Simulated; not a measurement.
```sh
dft run in.yaml --threads 2 --pin off --events-out ev --progress --plain --max-ram 4352MiB
```

```yaml
crystal:
  periodic: [false, false, false]
  atoms:
    - {symbol: Na, position_ang: [-2.781193, -1.371431, 1.072708]}
    - {symbol: S, position_ang: [-1.304688, -0.867023, -0.900702]}
    - {symbol: Si, position_ang: [-0.177345, -0.014851, 0.609125]}
    - {symbol: H, position_ang: [-0.886326, -0.186595, 1.957826]}
    - {symbol: H, position_ang: [0.030402, 1.460833, 0.525941]}
    - {symbol: H, position_ang: [1.162976, -0.623335, 0.856487]}
basis:
  gaussian: {orbitals: def2-TZVPP}
hamiltonian: {xc: pbe0, dispersion: d4}
output: {orbitals: {seedname: orbitals}}
```

What structure does this define?

Formula H₃NaSSi. The point group is Cs.

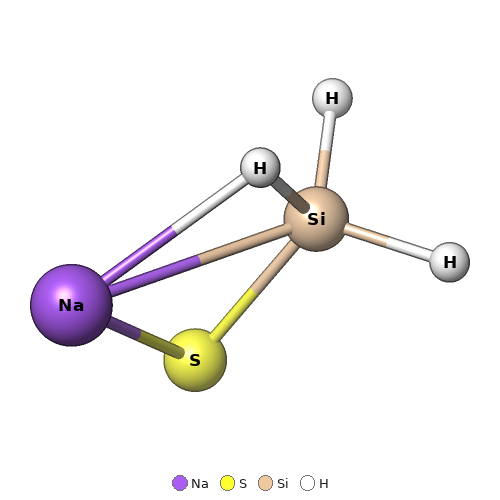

The PBE0-D4/def2-TZVPP run behind this (6 atoms in its input) took 3.7 s on 2 threads of Arm Neoverse N1. The host was shared, and the program was a development build.
